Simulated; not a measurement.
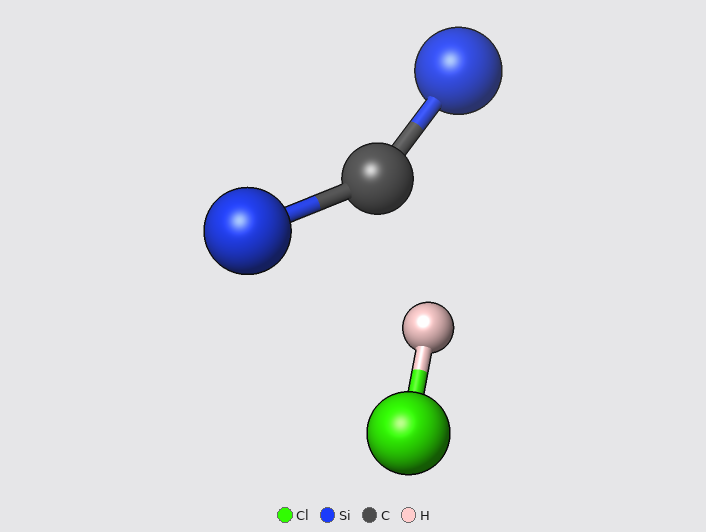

Source: calculation with the program.

Ball-and-stick drawing of a structure.

Give the formula.

CHClSi₂, 5 atoms: 1 carbon, 1 hydrogen, 1 chlorine and 2 silicon. Judged by distances it falls into 2 fragments: HCl, CSi2.

How many atoms are distinct by symmetry?

5: 1 Cl, 1 Si, 1 Si, 1 C, 1 H.

How many bonds of each kind are drawn?

2 C–Si, 1 Cl–H. Sticks follow a distance rule.

What is the point group of this geometry?

Cs.

Run time: the run behind this (5 atoms in its input) needed 30 s of wall time on 2 threads of Arm Neoverse V1. The host was shared with other jobs. The program was a development build.
